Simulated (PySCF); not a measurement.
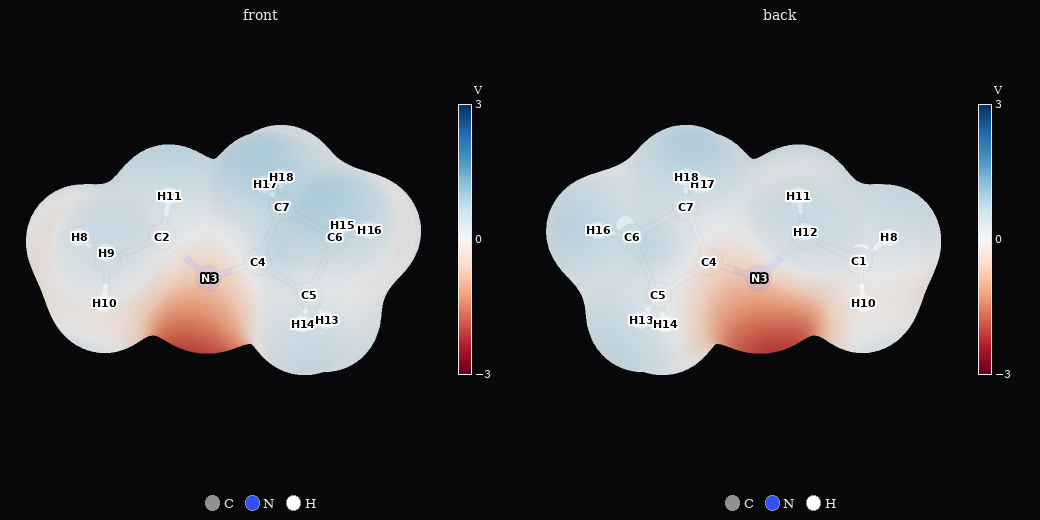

Figure 1: C$_{6}$H$_{11}$N (SMILES CCN=C1CCC1). The electrostatic potential painted on the density surface at 0.002 e/bohr³, seen from the front and from behind; the colour scale runs from red (negative) to blue (positive).

Geometry: GFN2-xTB, MD frame at 250 fs, 400 K.

The calculation used PBE0/pcSseg-1, SCF density, gas phase, non-relativistic in PySCF.

```yaml
atoms:
  - { symbol: C, position_ang: [2.8009, -1.1375, 0.3580] }
  - { symbol: C, position_ang: [1.2841, -0.9886, 0.7639] }
  - { symbol: N, position_ang: [0.4049, -1.2179, -0.4564] }
  - { symbol: C, position_ang: [-0.6932, -0.5802, -0.5793] }
  - { symbol: C, position_ang: [-1.6221, -0.4723, -1.7806] }
  - { symbol: C, position_ang: [-2.2665, 0.7167, -0.9789] }
  - { symbol: C, position_ang: [-1.2957, 0.5230, 0.2134] }
  - { symbol: H, position_ang: [3.1809, -1.4301, 1.3250] }
  - { symbol: H, position_ang: [3.1838, -0.2169, 0.0199] }
  - { symbol: H, position_ang: [2.9459, -1.8928, -0.3540] }
  - { symbol: H, position_ang: [1.1848, 0.0067, 1.2642] }
  - { symbol: H, position_ang: [0.8850, -1.8008, 1.4183] }
  - { symbol: H, position_ang: [-2.2240, -1.3447, -1.9958] }
  - { symbol: H, position_ang: [-1.1196, -0.2901, -2.6863] }
  - { symbol: H, position_ang: [-2.0831, 1.7616, -1.3229] }
  - { symbol: H, position_ang: [-3.3076, 0.4550, -0.7356] }
  - { symbol: H, position_ang: [-0.6960, 1.3833, 0.3672] }
  - { symbol: H, position_ang: [-1.6842, 0.2299, 1.2472] }
```

> Describe the electrostatic potential map.

The most negative region (about −2.0 V) lies over N3, the most positive (about +0.8 V) over H15 and H17. N3 is a likely acceptor of a hydrogen bond.

> How polar is the molecule by this calculation?

Its dipole moment is 1.82 D.

Cost: the PBE0/pcSseg-1 NMR shielding run behind this (18 atoms in its input) needed 22 s of wall time on one thread of Arm Neoverse V2, with a peak memory of 0.78 GiB. The host was shared with other jobs.
